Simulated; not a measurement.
**CH3LiO: molecular dynamics (part 1 of 4)**

- system: CH3LiO
- method: UKS PBE0-D4/6-31G

It belongs to a series of runs on one base structure; here: dynamics from the start. Figures and captions count atoms from 1; the log counts them from 0 in places.

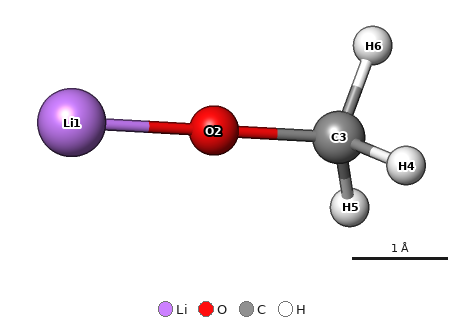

Figure 1. The starting structure (ball-and-stick view, seen at a tilt; atoms are numbered from 1 in the order of the input). Sticks mark near contacts. Bond lengths as drawn: C–H 1.10 Å, C–O 1.39 Å and Li–O 1.59 Å.

**Input file**
```yaml
crystal:
  periodic: [false, false, false]
  atoms:
    - { symbol: Li, position_ang: [-1.862711, -1.018013, -1.256376] }
    - { symbol: O, position_ang: [-0.656029, -0.369583, -0.450446] }
    - { symbol: C, position_ang: [0.402034, 0.202227, 0.256228] }
    - { symbol: H, position_ang: [1.032606, -0.557003, 0.752969] }
    - { symbol: H, position_ang: [1.072521, 0.789231, -0.396946] }
    - { symbol: H, position_ang: [0.053579, 0.889142, 1.048371] }
magnetization:
  spin_polarized: true
basis:
  gaussian: { orbitals: "6-31G" }
hamiltonian:
  xc: pbe0
  dispersion: d4
md:
  timestep: 0.5
  n_steps: 266
  ensemble: nve
  temperature: 1000.0
  initial_velocities: maxwell_boltzmann
  seed: 539446
```

Hardware: 1 thread of Intel Xeon @ 2.50GHz (Skylake/Cascade Lake), 12 GiB of memory available, shared host.

Launch command:
```bash
dft run input.yaml --threads 1 --pin off --max-ram 2048MiB --backend cpu --events-out ev --progress --plain --runs-dir out
```

**The program's output**
```
Engine: dft, x86_64-unknown-linux-gnu
Functional definition: PBE0
  parameter a = 0.25
  parameter kappa = 0.804
  parameter beta = 0.06672455060314922
  exchange = (1 - a)*pbe_x(kappa = kappa, mu = beta*pi^2/3) + a*exact_x
  correlation = pbe_c(beta = beta)
467 factors; integrals over basis functions are off by at most 1.6e-4 eV
mean field evaluation 1: about -3326.4565 eV, gradient 4.0e1 eV
mean field evaluation 2: about -3234.9217 eV, gradient 1.1e2 eV
mean field evaluation 4: about -3332.6864 eV, gradient 7.9e0 eV
mean field evaluation 8: about -3333.0365 eV, gradient 1.1e-1 eV
mean field -3333.03652528 eV, -122.4868330907 hartree, gradient 1.7e-5 eV, S^2 0.000000; 0 other end points of the search recorded, 0 dependent functions left out
the calculation of the forces begins
reference -3333.03655962 eV, -122.4868343527 hartree; 10, 10 occupied and 23, 23 virtual orbitals, 467 factors
md step     0: t =     0.00 fs  T =  1000.0 K  F+E_penalty+E_count = -3333.08577122 eV  E_kin = 0.517040 eV  conserved = -3332.56873122 eV  (25 SCF iters)
these checks for a lower state are left out or cut short: starts, cluster_reference, orbital_swaps, neighbouring_geometries, increment
467 factors; integrals over basis functions are off by at most 1.6e-4 eV
mean field evaluation 16: about -3332.9689 eV, gradient 7.8e-1 eV
mean field -3333.02117467 eV, -122.4862689662 hartree, gradient 4.8e-6 eV, S^2 0.000000; 0 other end points of the search recorded, 0 dependent functions left out
the calculation of the forces begins
reference -3333.02120893 eV, -122.4862702251 hartree; 10, 10 occupied and 23, 23 virtual orbitals, 467 factors
md step     1: t =     0.50 fs  T =   970.6 K  F+E_penalty+E_count = -3333.07042920 eV  E_kin = 0.501830 eV  conserved = -3332.56859884 eV  (28 SCF iters, 3 dispersion substeps)
[... from here on the SCF iterations and repeated set-up lines of each step are left out, up to the last step ...]
md step     2: t =     1.00 fs  T =   889.2 K  F+E_penalty+E_count = -3333.02774840 eV  E_kin = 0.459733 eV  conserved = -3332.56801555 eV  (28 SCF iters, 3 dispersion substeps)
md step     3: t =     1.50 fs  T =   773.4 K  F+E_penalty+E_count = -3332.96701393 eV  E_kin = 0.399881 eV  conserved = -3332.56713259 eV  (28 SCF iters, 3 dispersion substeps)
md step     4: t =     2.00 fs  T =   649.0 K  F+E_penalty+E_count = -3332.90187909 eV  E_kin = 0.335581 eV  conserved = -3332.56629805 eV  (29 SCF iters, 3 dispersion substeps)
md step     5: t =     2.50 fs  T =   540.1 K  F+E_penalty+E_count = -3332.84513097 eV  E_kin = 0.279261 eV  conserved = -3332.56587011 eV  (24 SCF iters, 3 dispersion substeps)
md step     6: t =     3.00 fs  T =   459.3 K  F+E_penalty+E_count = -3332.80342176 eV  E_kin = 0.237461 eV  conserved = -3332.56596048 eV  (24 SCF iters, 3 dispersion substeps)
md step     7: t =     3.50 fs  T =   404.6 K  F+E_penalty+E_count = -3332.77558015 eV  E_kin = 0.209213 eV  conserved = -3332.56636688 eV  (24 SCF iters, 3 dispersion substeps)
md step     8: t =     4.00 fs  T =   365.0 K  F+E_penalty+E_count = -3332.75547257 eV  E_kin = 0.188708 eV  conserved = -3332.56676460 eV  (29 SCF iters, 3 dispersion substeps)
md step     9: t =     4.50 fs  T =   328.5 K  F+E_penalty+E_count = -3332.73677874 eV  E_kin = 0.169837 eV  conserved = -3332.56694172 eV  (29 SCF iters, 3 dispersion substeps)
md step    10: t =     5.00 fs  T =   289.0 K  F+E_penalty+E_count = -3332.71631473 eV  E_kin = 0.149444 eV  conserved = -3332.56687089 eV  (29 SCF iters, 3 dispersion substeps)
md step    11: t =     5.50 fs  T =   247.7 K  F+E_penalty+E_count = -3332.69468755 eV  E_kin = 0.128050 eV  conserved = -3332.56663762 eV  (29 SCF iters, 3 dispersion substeps)
md step    12: t =     6.00 fs  T =   210.5 K  F+E_penalty+E_count = -3332.67517975 eV  E_kin = 0.108837 eV  conserved = -3332.56634281 eV  (29 SCF iters, 3 dispersion substeps)
md step    13: t =     6.50 fs  T =   186.0 K  F+E_penalty+E_count = -3332.66225057 eV  E_kin = 0.096195 eV  conserved = -3332.56605579 eV  (24 SCF iters, 3 dispersion substeps)
md step    14: t =     7.00 fs  T =   182.9 K  F+E_penalty+E_count = -3332.66039690 eV  E_kin = 0.094578 eV  conserved = -3332.56581935 eV  (24 SCF iters, 3 dispersion substeps)
md step    15: t =     7.50 fs  T =   208.3 K  F+E_penalty+E_count = -3332.67337291 eV  E_kin = 0.107698 eV  conserved = -3332.56567524 eV  (24 SCF iters, 3 dispersion substeps)
md step    16: t =     8.00 fs  T =   266.4 K  F+E_penalty+E_count = -3332.70344210 eV  E_kin = 0.137763 eV  conserved = -3332.56567924 eV  (24 SCF iters, 3 dispersion substeps)
md step    17: t =     8.50 fs  T =   357.0 K  F+E_penalty+E_count = -3332.75047602 eV  E_kin = 0.184588 eV  conserved = -3332.56588759 eV  (24 SCF iters, 3 dispersion substeps)
md step    18: t =     9.00 fs  T =   473.5 K  F+E_penalty+E_count = -3332.81111644 eV  E_kin = 0.244796 eV  conserved = -3332.56632050 eV  (24 SCF iters, 3 dispersion substeps)
md step    19: t =     9.50 fs  T =   602.7 K  F+E_penalty+E_count = -3332.87853373 eV  E_kin = 0.311604 eV  conserved = -3332.56692925 eV  (26 SCF iters, 3 dispersion substeps)
md step    20: t =    10.00 fs  T =   726.6 K  F+E_penalty+E_count = -3332.94324750 eV  E_kin = 0.375656 eV  conserved = -3332.56759158 eV  (28 SCF iters, 3 dispersion substeps)
md step    21: t =    10.50 fs  T =   825.7 K  F+E_penalty+E_count = -3332.99505039 eV  E_kin = 0.426909 eV  conserved = -3332.56814107 eV  (28 SCF iters, 3 dispersion substeps)
md step    22: t =    11.00 fs  T =   884.2 K  F+E_penalty+E_count = -3333.02558994 eV  E_kin = 0.457176 eV  conserved = -3332.56841356 eV  (28 SCF iters, 3 dispersion substeps)
md step    23: t =    11.50 fs  T =   894.7 K  F+E_penalty+E_count = -3333.03087382 eV  E_kin = 0.462570 eV  conserved = -3332.56830363 eV  (28 SCF iters, 3 dispersion substeps)
md step    24: t =    12.00 fs  T =   860.6 K  F+E_penalty+E_count = -3333.01280696 eV  E_kin = 0.444979 eV  conserved = -3332.56782799 eV  (28 SCF iters, 3 dispersion substeps)
md step    25: t =    12.50 fs  T =   796.2 K  F+E_penalty+E_count = -3332.97883719 eV  E_kin = 0.411678 eV  conserved = -3332.56715946 eV  (28 SCF iters, 3 dispersion substeps)
md step    26: t =    13.00 fs  T =   720.8 K  F+E_penalty+E_count = -3332.93927690 eV  E_kin = 0.372702 eV  conserved = -3332.56657468 eV  (28 SCF iters, 3 dispersion substeps)
md step    27: t =    13.50 fs  T =   651.5 K  F+E_penalty+E_count = -3332.90315583 eV  E_kin = 0.336854 eV  conserved = -3332.56630213 eV  (28 SCF iters, 3 dispersion substeps)
md step    28: t =    14.00 fs  T =   596.6 K  F+E_penalty+E_count = -3332.87481930 eV  E_kin = 0.308441 eV  conserved = -3332.56637846 eV  (28 SCF iters, 3 dispersion substeps)
md step    29: t =    14.50 fs  T =   554.4 K  F+E_penalty+E_count = -3332.85331700 eV  E_kin = 0.286669 eV  conserved = -3332.56664760 eV  (28 SCF iters, 3 dispersion substeps)
md step    30: t =    15.00 fs  T =   517.8 K  F+E_penalty+E_count = -3332.83461737 eV  E_kin = 0.267718 eV  conserved = -3332.56689923 eV  (28 SCF iters, 3 dispersion substeps)
md step    31: t =    15.50 fs  T =   479.1 K  F+E_penalty+E_count = -3332.81472648 eV  E_kin = 0.247723 eV  conserved = -3332.56700394 eV  (29 SCF iters, 3 dispersion substeps)
md step    32: t =    16.00 fs  T =   434.8 K  F+E_penalty+E_count = -3332.79173951 eV  E_kin = 0.224793 eV  conserved = -3332.56694666 eV  (29 SCF iters, 3 dispersion substeps)
md step    33: t =    16.50 fs  T =   385.8 K  F+E_penalty+E_count = -3332.76623641 eV  E_kin = 0.199458 eV  conserved = -3332.56677856 eV  (29 SCF iters, 3 dispersion substeps)
md step    34: t =    17.00 fs  T =   336.7 K  F+E_penalty+E_count = -3332.74063105 eV  E_kin = 0.174073 eV  conserved = -3332.56655816 eV  (28 SCF iters, 3 dispersion substeps)
md step    35: t =    17.50 fs  T =   294.0 K  F+E_penalty+E_count = -3332.71831771 eV  E_kin = 0.151995 eV  conserved = -3332.56632302 eV  (29 SCF iters, 3 dispersion substeps)
md step    36: t =    18.00 fs  T =   264.9 K  F+E_penalty+E_count = -3332.70305027 eV  E_kin = 0.136954 eV  conserved = -3332.56609602 eV  (24 SCF iters, 3 dispersion substeps)
md step    37: t =    18.50 fs  T =   256.4 K  F+E_penalty+E_count = -3332.69849329 eV  E_kin = 0.132584 eV  conserved = -3332.56590928 eV  (24 SCF iters, 3 dispersion substeps)
md step    38: t =    19.00 fs  T =   274.3 K  F+E_penalty+E_count = -3332.70763250 eV  E_kin = 0.141813 eV  conserved = -3332.56581997 eV  (26 SCF iters, 3 dispersion substeps)
md step    39: t =    19.50 fs  T =   320.9 K  F+E_penalty+E_count = -3332.73184095 eV  E_kin = 0.165941 eV  conserved = -3332.56589949 eV  (24 SCF iters, 3 dispersion substeps)
md step    40: t =    20.00 fs  T =   393.8 K  F+E_penalty+E_count = -3332.76979095 eV  E_kin = 0.203597 eV  conserved = -3332.56619383 eV  (24 SCF iters, 3 dispersion substeps)
md step    41: t =    20.50 fs  T =   483.8 K  F+E_penalty+E_count = -3332.81680463 eV  E_kin = 0.250125 eV  conserved = -3332.56667966 eV  (24 SCF iters, 3 dispersion substeps)
md step    42: t =    21.00 fs  T =   576.4 K  F+E_penalty+E_count = -3332.86526659 eV  E_kin = 0.298013 eV  conserved = -3332.56725364 eV  (29 SCF iters, 3 dispersion substeps)
md step    43: t =    21.50 fs  T =   654.7 K  F+E_penalty+E_count = -3332.90624814 eV  E_kin = 0.338485 eV  conserved = -3332.56776266 eV  (29 SCF iters, 3 dispersion substeps)
md step    44: t =    22.00 fs  T =   703.7 K  F+E_penalty+E_count = -3332.93187458 eV  E_kin = 0.363818 eV  conserved = -3332.56805685 eV  (28 SCF iters, 3 dispersion substeps)
md step    45: t =    22.50 fs  T =   714.8 K  F+E_penalty+E_count = -3332.93763443 eV  E_kin = 0.369596 eV  conserved = -3332.56803804 eV  (28 SCF iters, 3 dispersion substeps)
md step    46: t =    23.00 fs  T =   688.9 K  F+E_penalty+E_count = -3332.92387115 eV  E_kin = 0.356175 eV  conserved = -3332.56769647 eV  (28 SCF iters, 3 dispersion substeps)
md step    47: t =    23.50 fs  T =   635.8 K  F+E_penalty+E_count = -3332.89587714 eV  E_kin = 0.328743 eV  conserved = -3332.56713455 eV  (28 SCF iters, 3 dispersion substeps)
md step    48: t =    24.00 fs  T =   572.0 K  F+E_penalty+E_count = -3332.86227822 eV  E_kin = 0.295729 eV  conserved = -3332.56654958 eV  (28 SCF iters, 3 dispersion substeps)
md step    49: t =    24.50 fs  T =   514.2 K  F+E_penalty+E_count = -3332.83202474 eV  E_kin = 0.265871 eV  conserved = -3332.56615370 eV  (28 SCF iters, 3 dispersion substeps)
md step    50: t =    25.00 fs  T =   474.1 K  F+E_penalty+E_count = -3332.81121173 eV  E_kin = 0.245152 eV  conserved = -3332.56605979 eV  (28 SCF iters, 3 dispersion substeps)
md step    51: t =    25.50 fs  T =   454.8 K  F+E_penalty+E_count = -3332.80137122 eV  E_kin = 0.235146 eV  conserved = -3332.56622519 eV  (29 SCF iters, 3 dispersion substeps)
md step    52: t =    26.00 fs  T =   451.7 K  F+E_penalty+E_count = -3332.80004783 eV  E_kin = 0.233544 eV  conserved = -3332.56650353 eV  (29 SCF iters, 3 dispersion substeps)
md step    53: t =    26.50 fs  T =   456.8 K  F+E_penalty+E_count = -3332.80293365 eV  E_kin = 0.236180 eV  conserved = -3332.56675391 eV  (29 SCF iters, 3 dispersion substeps)
md step    54: t =    27.00 fs  T =   462.4 K  F+E_penalty+E_count = -3332.80601145 eV  E_kin = 0.239101 eV  conserved = -3332.56691002 eV  (30 SCF iters, 3 dispersion substeps)
md step    55: t =    27.50 fs  T =   463.6 K  F+E_penalty+E_count = -3332.80666509 eV  E_kin = 0.239690 eV  conserved = -3332.56697460 eV  (28 SCF iters, 3 dispersion substeps)
md step    56: t =    28.00 fs  T =   458.0 K  F+E_penalty+E_count = -3332.80377432 eV  E_kin = 0.236803 eV  conserved = -3332.56697093 eV  (30 SCF iters, 3 dispersion substeps)
md step    57: t =    28.50 fs  T =   445.9 K  F+E_penalty+E_count = -3332.79744931 eV  E_kin = 0.230547 eV  conserved = -3332.56690273 eV  (26 SCF iters, 3 dispersion substeps)
md step    58: t =    29.00 fs  T =   429.8 K  F+E_penalty+E_count = -3332.78897722 eV  E_kin = 0.222226 eV  conserved = -3332.56675107 eV  (29 SCF iters, 3 dispersion substeps)
md step    59: t =    29.50 fs  T =   414.9 K  F+E_penalty+E_count = -3332.78102745 eV  E_kin = 0.214517 eV  conserved = -3332.56651010 eV  (29 SCF iters, 3 dispersion substeps)
md step    60: t =    30.00 fs  T =   408.8 K  F+E_penalty+E_count = -3332.77759517 eV  E_kin = 0.211357 eV  conserved = -3332.56623853 eV  (24 SCF iters, 3 dispersion substeps)
md step    61: t =    30.50 fs  T =   419.5 K  F+E_penalty+E_count = -3332.78297804 eV  E_kin = 0.216903 eV  conserved = -3332.56607534 eV  (24 SCF iters, 3 dispersion substeps)
md step    62: t =    31.00 fs  T =   451.5 K  F+E_penalty+E_count = -3332.79963702 eV  E_kin = 0.233461 eV  conserved = -3332.56617620 eV  (24 SCF iters, 3 dispersion substeps)
md step    63: t =    31.50 fs  T =   501.5 K  F+E_penalty+E_count = -3332.82591500 eV  E_kin = 0.259317 eV  conserved = -3332.56659770 eV  (23 SCF iters, 3 dispersion substeps)
md step    64: t =    32.00 fs  T =   557.1 K  F+E_penalty+E_count = -3332.85528481 eV  E_kin = 0.288058 eV  conserved = -3332.56722643 eV  (28 SCF iters, 3 dispersion substeps)
md step    65: t =    32.50 fs  T =   600.1 K  F+E_penalty+E_count = -3332.87811792 eV  E_kin = 0.310295 eV  conserved = -3332.56782328 eV  (29 SCF iters, 3 dispersion substeps)
md step    66: t =    33.00 fs  T =   613.4 K  F+E_penalty+E_count = -3332.88531752 eV  E_kin = 0.317173 eV  conserved = -3332.56814499 eV  (30 SCF iters, 3 dispersion substeps)
md step    67: t =    33.50 fs  T =   587.9 K  F+E_penalty+E_count = -3332.87203132 eV  E_kin = 0.303980 eV  conserved = -3332.56805166 eV  (28 SCF iters, 3 dispersion substeps)
md step    68: t =    34.00 fs  T =   526.5 K  F+E_penalty+E_count = -3332.83979975 eV  E_kin = 0.272242 eV  conserved = -3332.56755810 eV  (28 SCF iters, 3 dispersion substeps)
md step    69: t =    34.50 fs  T =   443.8 K  F+E_penalty+E_count = -3332.79631042 eV  E_kin = 0.229476 eV  conserved = -3332.56683413 eV  (29 SCF iters, 3 dispersion substeps)
md step    70: t =    35.00 fs  T =   360.9 K  F+E_penalty+E_count = -3332.75277021 eV  E_kin = 0.186624 eV  conserved = -3332.56614660 eV  (29 SCF iters, 3 dispersion substeps)
md step    71: t =    35.50 fs  T =   298.0 K  F+E_penalty+E_count = -3332.71982269 eV  E_kin = 0.154082 eV  conserved = -3332.56574084 eV  (29 SCF iters, 3 dispersion substeps)
md step    72: t =    36.00 fs  T =   267.1 K  F+E_penalty+E_count = -3332.70382766 eV  E_kin = 0.138116 eV  conserved = -3332.56571211 eV  (24 SCF iters, 3 dispersion substeps)
md step    73: t =    36.50 fs  T =   269.6 K  F+E_penalty+E_count = -3332.70536649 eV  E_kin = 0.139393 eV  conserved = -3332.56597348 eV  (24 SCF iters, 3 dispersion substeps)
md step    74: t =    37.00 fs  T =   298.1 K  F+E_penalty+E_count = -3332.72046139 eV  E_kin = 0.154118 eV  conserved = -3332.56634345 eV  (29 SCF iters, 3 dispersion substeps)
md step    75: t =    37.50 fs  T =   341.5 K  F+E_penalty+E_count = -3332.74325925 eV  E_kin = 0.176588 eV  conserved = -3332.56667172 eV  (29 SCF iters, 3 dispersion substeps)
md step    76: t =    38.00 fs  T =   389.7 K  F+E_penalty+E_count = -3332.76837507 eV  E_kin = 0.201478 eV  conserved = -3332.56689735 eV  (29 SCF iters, 3 dispersion substeps)
md step    77: t =    38.50 fs  T =   435.1 K  F+E_penalty+E_count = -3332.79197443 eV  E_kin = 0.224948 eV  conserved = -3332.56702678 eV  (26 SCF iters, 3 dispersion substeps)
md step    78: t =    39.00 fs  T =   473.4 K  F+E_penalty+E_count = -3332.81183271 eV  E_kin = 0.244752 eV  conserved = -3332.56708069 eV  (29 SCF iters, 3 dispersion substeps)
md step    79: t =    39.50 fs  T =   503.0 K  F+E_penalty+E_count = -3332.82710681 eV  E_kin = 0.260047 eV  conserved = -3332.56705938 eV  (29 SCF iters, 3 dispersion substeps)
md step    80: t =    40.00 fs  T =   524.9 K  F+E_penalty+E_count = -3332.83832271 eV  E_kin = 0.271376 eV  conserved = -3332.56694683 eV  (29 SCF iters, 3 dispersion substeps)
md step    81: t =    40.50 fs  T =   543.0 K  F+E_penalty+E_count = -3332.84752409 eV  E_kin = 0.280776 eV  conserved = -3332.56674812 eV  (29 SCF iters, 3 dispersion substeps)
md step    82: t =    41.00 fs  T =   563.8 K  F+E_penalty+E_count = -3332.85805051 eV  E_kin = 0.291519 eV  conserved = -3332.56653173 eV  (29 SCF iters, 3 dispersion substeps)
md step    83: t =    41.50 fs  T =   593.7 K  F+E_penalty+E_count = -3332.87337454 eV  E_kin = 0.306943 eV  conserved = -3332.56643136 eV  (24 SCF iters, 3 dispersion substeps)
md step    84: t =    42.00 fs  T =   635.3 K  F+E_penalty+E_count = -3332.89504341 eV  E_kin = 0.328465 eV  conserved = -3332.56657812 eV  (24 SCF iters, 3 dispersion substeps)
```

Time and hardware: the PBE0-D4/6-31G dynamics run behind this (6 atoms in its input) needed 12 min of wall time on one thread of Intel Xeon Platinum 8259CL (Skylake/Cascade Lake). The machine was shared, and the program was a development build.
